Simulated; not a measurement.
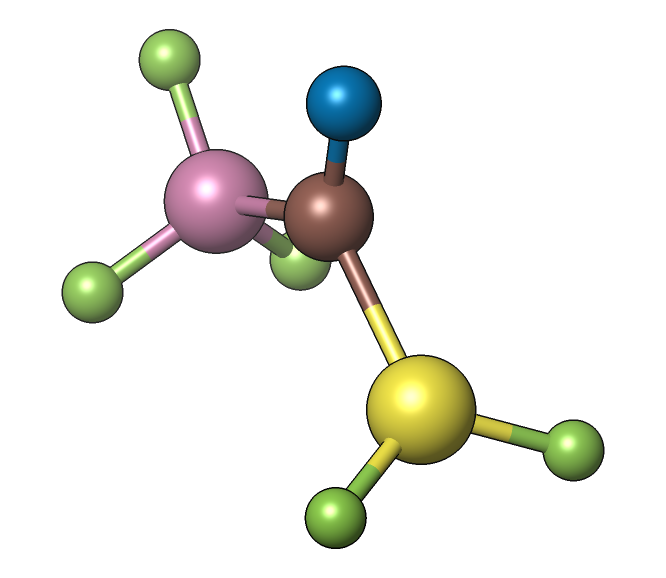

A ball-and-stick model of a molecule. Every bond is drawn as one stick, whatever its order. Colours: fluorine blue, boron brown, aluminium yellow, silicon pink, hydrogen green.

The geometry was computed by an optimisation with PBE0-D4/def2-TZVP.

> Count the atoms of each element.

AlBFH5Si, 9 atoms: 1 aluminium, 1 boron, 1 fluorine, 5 hydrogen and 1 silicon.

> Name functional groups in it.

Among them: Si–H bond.

> How many bonds of each kind are drawn?

3 Si–H, 2 Al–H, 1 B–F, 1 Al–B, 1 B–Si.

> Give a SMILES string for it.

F[B]([AlH2])[SiH3]

The parts below concern this one geometry. Atoms keep their numbers from picture to picture.

Shape

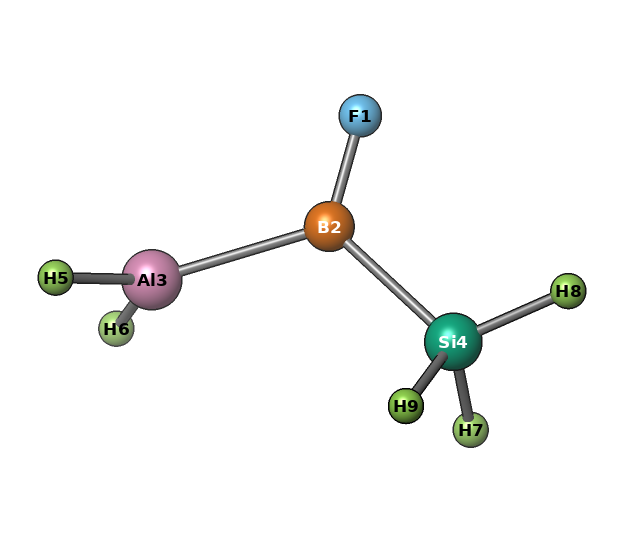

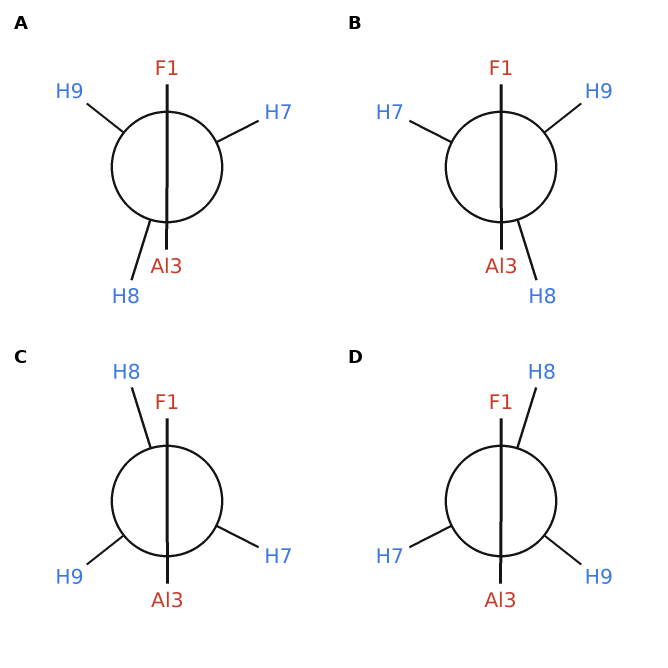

Distant atoms are faded towards the background colour. Bonds that would overlap in a projection are set slightly apart.

> Which Newman projection shows the view along B2–Si4, with B2 in front?

D. The torsion angle Al3–B2–Si4–H7 is 63°, synclinal (gauche).

Vibrations

Harmonic vibrations computed with RKS PBE0-D4/def2-TZVP at a stationary point of the same level.

> How many vibrational modes are there, and where do they lie?

21 modes: 29, 99, 103, 223, 227, 368, 380, 467, 578, 608, 728, 792, 885, 931, 934, 1253, 1896, 1905, 2191, 2195, 2213 cm⁻¹.

Charges

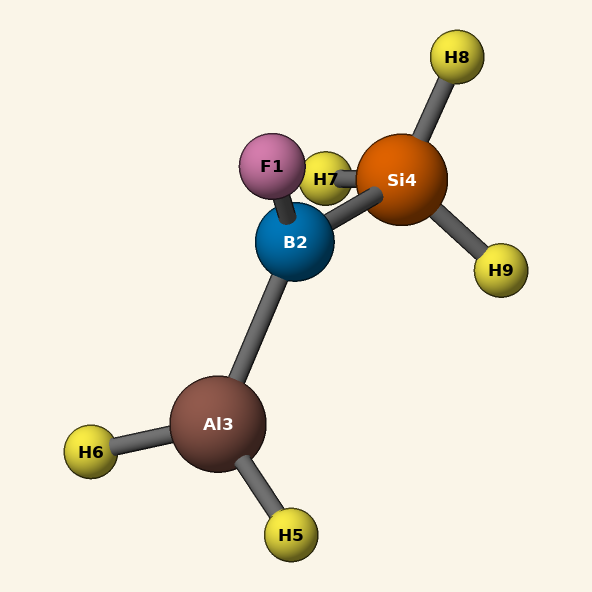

The questions are on Mulliken charges. Properties computed with RKS r2SCAN-D4/def2-TZVPP.

Give the Mulliken charges atom by atom.

```
atom  value (e)
  F1      −0.21
  B2       0.28
 Al3       0.34
 Si4       0.11
  H5      −0.16
  H6      −0.16
  H7      −0.06
  H8      −0.07
  H9      −0.07
```

Electronic properties

Method: RKS B3LYP-D4/def2-TZVPP.

Predict the main results.

- dipole moment: 0.06 D
- HOMO energy (Kohn–Sham orbital): −6.65 eV
- LUMO energy (Kohn–Sham orbital): −2.24 eV
- HOMO–LUMO gap: 4.41 eV
- dispersion correction: −25.6 kJ/mol

Mulliken values depend strongly on the basis set and can even reverse the polarity of a bond.

Wall time of the runs with 9 atoms in the input: B3LYP-D4/def2-TZVPP single point, 5.5 s; r2SCAN-D4/def2-TZVPP single point, 6 s; PBE0-D4/def2-TZVP relaxation, 95 s; PBE0-D4/def2-TZVP vibrational analysis, 2.2 min. They ran on 2 threads of Arm Neoverse V1. Launch command: `dft run in.yaml --threads 2 --pin off --events-out ev --progress --plain --max-ram 4352MiB`. This isn't a like-for-like benchmark. The hosts were shared with other jobs. The program was a development build.
